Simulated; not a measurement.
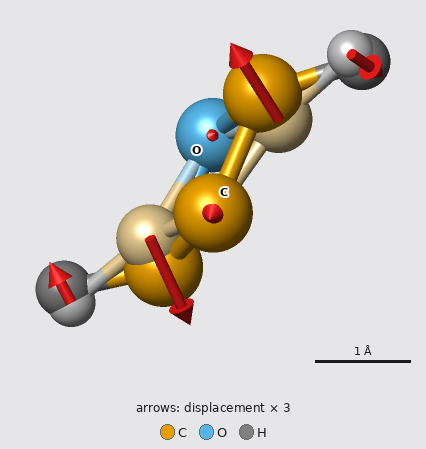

This is a relaxation of C3H2O. The starting structure is drawn faded, the final one solid; red arrows show the displacements, magnified 3 times. The two geometries are superimposed by the best rigid fit.

A ball-and-stick model, seen from a free direction.

The run prepares the start of a later molecular dynamics calculation, from a guessed geometry.

Method: RKS PBE/def2-SVP. Set-up: no spin polarisation; force threshold 0.02 eV/Å; at most 40 steps.

Question: Which element moves most?

Answer: Carbon: up to 0.37 Å, against 0.20 Å for hydrogen.

Question: What did the optimiser do to the structure, and how much energy did it gain?

Answer: After 9 accepted moves (10 points after the start) the energy has fallen by 342.5 kJ/mol. Largest force component: 18 eV/Å at the start, 0.0069 eV/Å at the end. The line search rejected the trial step at point 5 of the run, counted from 0. The largest moves after the best rigid fit, 0.37 Å, are those of C atoms. By element the largest moves are C 0.37 Å, H 0.20 Å, O 0.03 Å. Some distances before and after: C–C 1.963 → 2.332 Å, C–C 1.171 → 1.364 Å, C–O 1.363 → 1.527 Å, C–O 1.406 → 1.527 Å. Bond angles that change, for instance: O–C–H 137.0° → 117.4°, C–C–H 148.0° → 129.9°, C–C–H 145.7° → 129.9°.

The PBE/def2-SVP relaxation behind this (6 atoms in its input) took 13 s of wall time on one thread (processor not recorded). Launch command: `dft run input.yaml --threads 1 --pin off --max-ram 2048MiB --backend cpu --events-out ev --progress --plain --runs-dir out`. The program was a development build.
